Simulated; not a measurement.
# Electron bands of 1T-MgF₂ 5 layers in an electric field

1T-MgF₂ 5 layers, with a = 3.029 Å in the plane. An LDA calculation by the program (a plane-wave cutoff of 420 eV and 18 × 18 × 1 k-points). The field stands at right angles to the layer. Each panel has its zero at its own valence-band top.

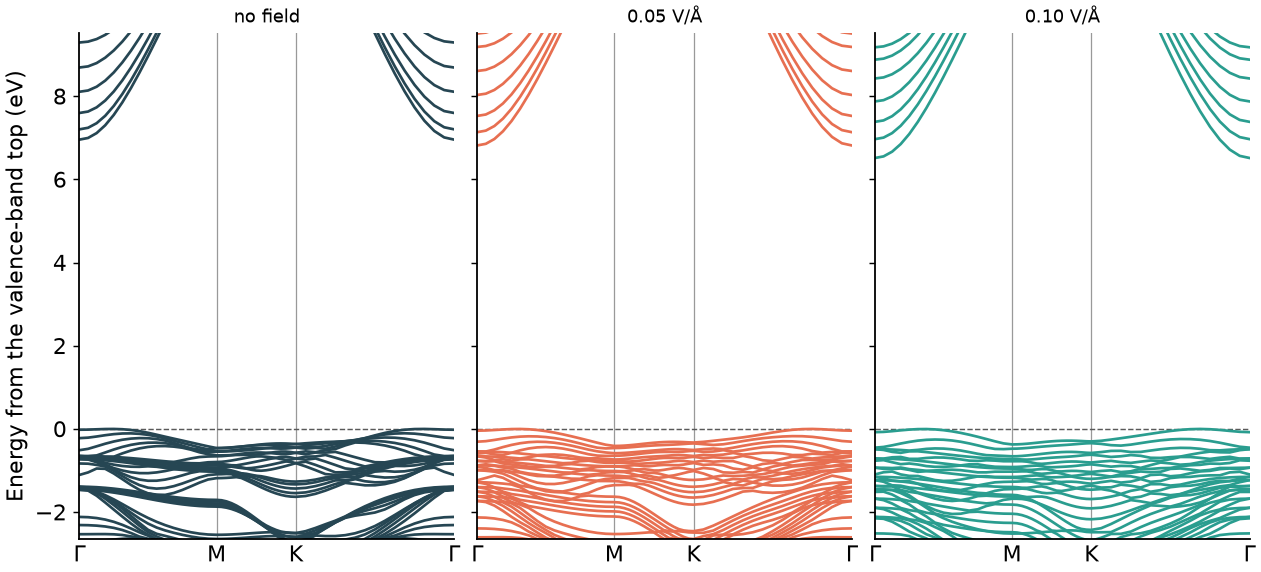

```
   field  gap on the path (eV)  smallest vertical gap (eV)                                     valence top  conduction bottom
no field                  6.96                        6.98  between Γ and M (about 25 % of the way from Γ)                  Γ
0.05 V/Å                  6.82                        6.86  between Γ and K (about 25 % of the way from Γ)                  Γ
0.10 V/Å                  6.52                        6.59  between Γ and K (about 31 % of the way from Γ)                  Γ
```

The gap on this path is largest with no field, 6.96 eV, and smallest with 0.10 V/Å, 6.52 eV. LDA as a rule gives too small a gap, so the measured one is probably larger.

Wall times of the underlying runs (LDA, MgF2, 15 atoms, k-mesh 18×18×1, cutoff 420 eV), all on 4 threads of Arm Neoverse V1, shared host:

| run | runs | wall time |
| --- | --- | --- |
| SCF, bands and DOS | 1 | 67 s |
| SCF and bands | 2 | 51 to 52 s each |
